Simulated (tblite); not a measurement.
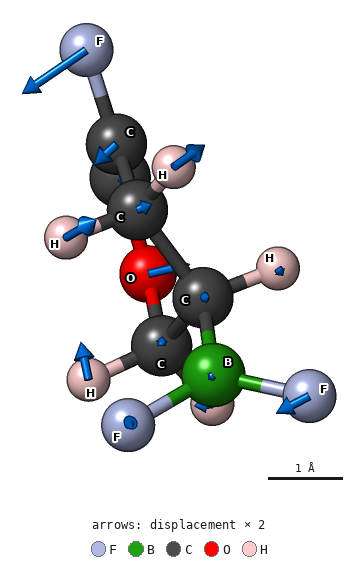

A relaxation of C$_{5}$H$_{5}$BF$_{3}$O (multiplicity 2). The starting structure is drawn; blue arrows show the displacements, 2 times their true length. The two geometries are superimposed by the best rigid fit.

The picture is a ball-and-stick view, seen from a free direction.

All numbers below come from tblite 0.8.0, GFN2-xTB geometry optimisation, gas phase. 

**What did the optimiser do to the structure, and how much energy did it gain?**

Over 63 geometry steps the energy falls by 1.084 eV. The largest move after the best rigid fit is that of an F atom, 0.53 Å. By element the largest moves are F 0.53 Å, H 0.35 Å, O 0.30 Å, C 0.22 Å, B 0.05 Å. Near-neighbour distances that change, for instance: B–F 1.457 → 1.312 Å, C–O 1.395 → 1.314 Å, C–C 1.519 → 1.546 Å, C–C 1.497 → 1.520 Å. Among the angles between lasting bonds that change: C–O–C 122.1° → 114.2°, F–C–C 119.1° → 114.2°, C–C–F 119.1° → 123.9°.

Timing: the GFN2-xTB geometry optimisation behind this (15 atoms in its input) took 0.36 s (wall time) on one thread of Arm Neoverse V2, with a peak memory of 0.18 GiB. The host was shared with other jobs, which can slow a run.
